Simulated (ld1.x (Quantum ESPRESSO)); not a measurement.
**A TM potential for copper, from input to tests**

Aim: build the potential from the settings below, then test how well it stands in for the atom: other configurations, scattering, ghost states and the plane-wave cutoff that it needs.

Program: ld1.x (Quantum ESPRESSO) 7.5. Reference atom: LDA (PW92), scalar-relativistic, spherical and spin-unpolarised. All values are calculated.

### 1 Settings

The settings as typed:

| Property | Result |
| --- | --- |
| element | copper (Cu, Z = 29) |
| type | norm-conserving Troullier–Martins (Kleinman–Bylander form) |
| frozen core | [Ar] |
| valence charge | 11 |
| reference configuration | 3d9 4s2 4p0 |
| partial waves | 4p (bound, empty): rc 2.45 bohr; 3d (bound): rc 1.40 bohr; 4s (bound): rc 2.00 bohr |
| local potential | the s channel |
| core correction | not asked for |

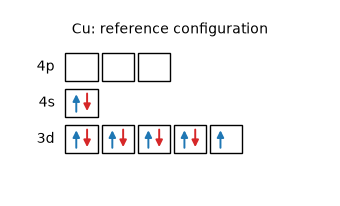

The outer shells as boxes. The arrows follow Hund's rule for the drawing; the calculation itself is spin-unpolarised.

An earlier all-electron run gives the scale for the radii.

All-electron outer shells of the reference configuration (LDA (PW92), scalar-relativistic, ld1.x):

```tsv
shell	level (eV)	outermost node (bohr)	outermost maximum (bohr)
3s	-119.41	0.29	0.61
3p	-77.17	0.26	0.62
3d	-9.79	–	0.60
4s	-6.04	0.88	2.13
4p	-1.28	0.96	3.07
```

### 2 The generation run

File Cu.in:

```
 &input
   title='Cu', zed=29., rel=1, dft='PW', iswitch=3,
   config='[Ar] 3d9 4s2 4p0',
   nld=3, rlderiv=2.65, eminld=-3.0, emaxld=5.0, deld=0.02
 /
 &inputp
   pseudotype=2, tm=.true., lloc=0,
   nlcc=.false.,
   file_pseudopw='Cu.UPF', file_wfcaegen='ae.wfc', file_wfcncgen='nc.wfc', file_beta='beta', file_chi='chi'
 /
3
4P  2  1   0.00   0.00  2.45  2.45  0.0
3D  3  2   9.00   0.00  1.40  1.40  0.0
4S  1  0   2.00   0.00  2.00  2.00  0.0
 &test
   configts(1)='3d9 4s2 4p0'
 /
```

The run is started by

```
ld1.x < Cu.in > Cu.out
```

Output in Cu.out (without the banner and most projector matrices):

```text
     Program LD1 v.7.5
     --------------------------- All-electron run ----------------------------

     Cu
     scalar relativistic calculation

     atomic number is 29.00
     dft =PW   lsd =0 sic =0 latt =0  beta=0.20 tr2=1.0E-14
     Exchange-correlation= PW
                           (   1   4   0   0   0   0   0)
     mesh =1199 r(mesh) = 100.25372 a.u. xmin = -7.00 dx = 0.01250
     1 Ry =  13.60569312 eV, c = 137.03599908

     n l     nl                  e(Ry)          e(Ha)          e(eV)
     1 0     1S 1( 2.00)      -649.6225      -324.8112     -8838.5637
     2 0     2S 1( 2.00)       -78.3626       -39.1813     -1066.1771
     2 1     2P 1( 6.00)       -67.7768       -33.8884      -922.1500
     3 0     3S 1( 2.00)        -8.7768        -4.3884      -119.4146
     3 1     3P 1( 6.00)        -5.6721        -2.8361       -77.1730
     3 2     3D 1( 9.00)        -0.7198        -0.3599        -9.7938
     4 0     4S 1( 2.00)        -0.4440        -0.2220        -6.0412
     4 1     4P 1( 0.00)        -0.0944        -0.0472        -1.2850

     final scf error:  8.4E-15 reached in  23 iterations

     Etot =   -3304.378870 Ry,   -1652.189435 Ha,  -44958.364869 eV

     Ekin =    3352.184573 Ry,    1676.092286 Ha,   45608.794588 eV
     Encl =   -7951.953890 Ry,   -3975.976945 Ha, -108191.844356 eV
     Eh   =    1424.710991 Ry,     712.355495 Ha,   19384.180526 eV
     Exc  =    -129.320543 Ry,     -64.660272 Ha,   -1759.495628 eV

     normalization and overlap integrals

     s(1S/1S) =  1.000000  <r> =   0.0522  <r2> =    0.0037  r(max) =   0.0341
     s(2S/2S) =  1.000000  <r> =   0.2357  <r2> =    0.0655  r(max) =   0.1960
     s(2P/2P) =  1.000000  <r> =   0.2067  <r2> =    0.0524  r(max) =   0.1585
     s(3S/3S) =  1.000000  <r> =   0.7106  <r2> =    0.5841  r(max) =   0.6112
     s(3P/3P) =  1.000000  <r> =   0.7453  <r2> =    0.6570  r(max) =   0.6189
     s(3D/3D) =  1.000000  <r> =   0.9585  <r2> =    1.2496  r(max) =   0.5961
     s(4S/4S) =  1.000000  <r> =   2.7036  <r2> =    8.5654  r(max) =   2.1334
     s(4P/4P) =  1.000000  <r> =   4.1802  <r2> =   21.3309  r(max) =   3.0655

     ------------------------ End of All-electron run ------------------------

     --------------------- Generating NC pseudopotential ---------------------

      Generating local pot.: lloc=0, matching radius rcloc =   2.0000

      Wfc   4P  rcut= 2.479  Using Troullier-Martins method

      Wfc   3D  rcut= 1.395  Using Troullier-Martins method

     ------------------- End of pseudopotential generation -------------------

     [... the all-electron block is printed once more ...]


     Computing logarithmic derivative in   2.65508
     Computing logarithmic derivative in   2.65508
     Computing the partial wave expansion
       no projector for channel:   0
     R is outside the sphere for l=    1 j= 0.00
     R is outside the sphere for l=    2 j= 0.00

     ---------------------- Testing the pseudopotential ----------------------

     Cu
     scalar relativistic calculation

     atomic number is 29.00   valence charge is 11.00
     dft =PW   lsd =0 sic =0 latt =0  beta=0.20 tr2=1.0E-14
     mesh =1199 r(mesh) = 100.25372 xmin = -7.00 dx = 0.01250

     n l     nl             e AE (Ry)        e PS (Ry)    De AE-PS (Ry)
     3 2     3D   1( 9.00)       -0.71983       -0.71984        0.00000
     1 0     4S   1( 2.00)       -0.44402       -0.44402        0.00000
     2 1     4P   1( 0.00)       -0.09445       -0.09444       -0.00000

     eps = 1.0E-15  iter = 18

     Etot =   -3304.378870 Ry,   -1652.189435 Ha,  -44958.364869 eV
     Etotps =   -95.568809 Ry,     -47.784405 Ha,   -1300.279890 eV

     Ekin =     134.528623 Ry,      67.264311 Ha,    1830.355155 eV
     Encl =    -151.044328 Ry,     -75.522164 Ha,   -2055.062770 eV
     Ehrt =      92.773269 Ry,      46.386635 Ha,    1262.244634 eV
     Ecxc =     -14.578613 Ry,      -7.289307 Ha,    -198.352141 eV
     Epseu=    -157.247760 Ry,     -78.623880 Ha,   -2139.464767 eV

     ---------------------- End of pseudopotential test ----------------------
```

It took 1.6 s on 1 thread of Neoverse-V1, shared host. This counts the later configuration tests of the new file too.

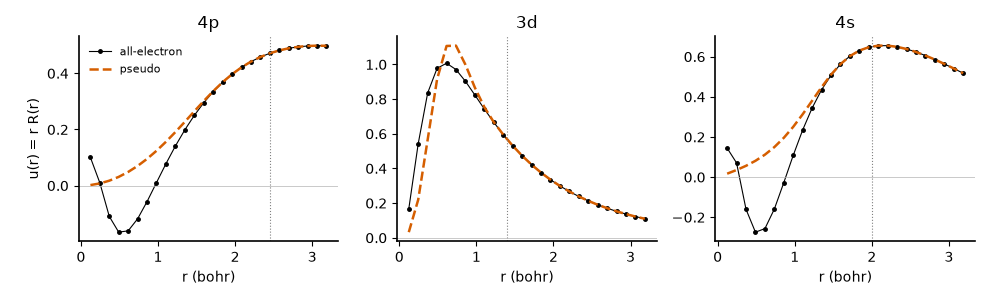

Bound waves of the atom and their pseudo partners (4p, 3d, 4s), with the matching radii dotted. The curves join 26 sampled radii, too few to resolve the innermost nodes.

(Part 1 of 2 ends here.)
